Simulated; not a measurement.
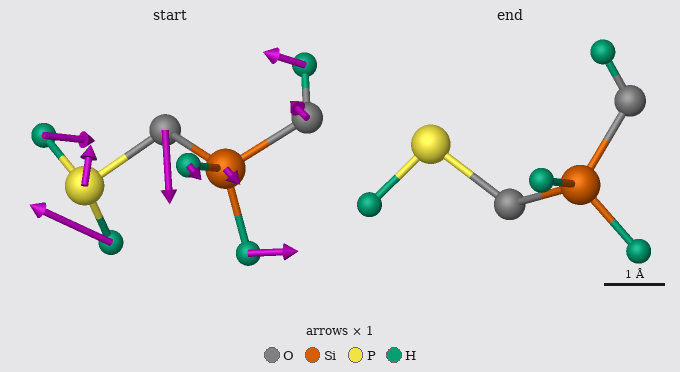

The structure of SiPH$_{5}$O$_{2}$ (coarse preliminary run) before (left) and after (right) a relaxation, at one scale. The purple arrows give the displacements, at their true length.

A ball-and-stick model, seen at a tilt.

The start comes from a force field.

All numbers below come from RKS PBE-D4/def2-SVP. Set-up: force threshold 0.03 eV/Å; at most 200 steps.

### Describe what moved and what it gained.

After 29 accepted moves (35 points after the start) the energy has fallen by 0.452 eV. Largest force component: 2.5 eV/Å at the start, 0.02 eV/Å at the end. The line search rejected the trial steps at points 4, 9, 15, 16, 26, 32 of the run, counted from 0. The forces were under the threshold at step 17 (counted from 0), but the run went on from there. An H atom moves most after the best rigid fit: 1.65 Å. Largest moves by element: H 1.65 Å, O 1.25 Å, P 0.73 Å, Si 0.37 Å. Among the contacts that change: O–Si 1.618 → 1.673 Å, H–P 1.398 → 1.448 Å, H–O 1.019 → 0.973 Å, O–P 1.648 → 1.690 Å. Bond angles that change, for instance: Si–O–P 108.3° → 123.1°, O–Si–H 112.2° → 105.2°, O–Si–O 108.4° → 112.6°. Among other motions, groups turn about O–Si by about 125°, O–Si by about 65°, O–P by about 45°.

A run of the calculation behind this (9 atoms in its input) took 44 s of wall time on 2 threads of Arm Neoverse V2. The command was `dft run in.yaml --threads 2 --pin off --events-out ev --progress --plain --max-ram 4352MiB`. The host was shared with other jobs. The program was a development build.
